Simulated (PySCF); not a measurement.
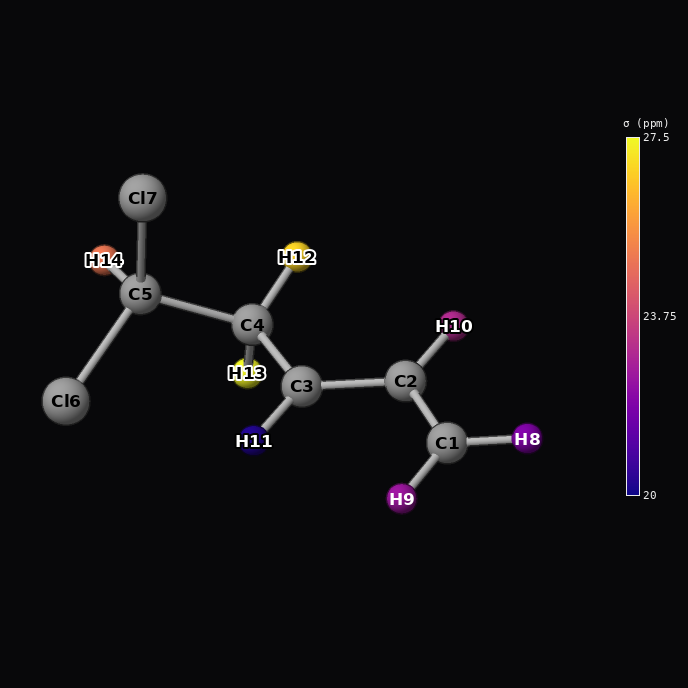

Atoms are coloured by their isotropic NMR shieldings (H only, the others grey). The species has charge +1 and is a spin singlet. Geometry: an end point of a reaction path computed with GFN2-xTB. Properties computed with GIAO PBE0/pcSseg-1 NMR shielding, non-relativistic, gas phase (PySCF 2.14.0).

Give the isotropic NMR shieldings of the H atoms atom by atom.

| atom | σ (ppm) |
| --- | --- |
| H8 | 21.96 |
| H9 | 22.50 |
| H10 | 23.03 |
| H11 | 20.24 |
| H12 | 26.85 |
| H13 | 27.44 |
| H14 | 24.96 |

Cost: the PBE0/pcSseg-1 NMR shielding run behind this (14 atoms in its input) took 13 s on one thread of AMD EPYC 9R14, with a peak memory of 0.76 GiB. The host was shared with other jobs, which can slow a run.
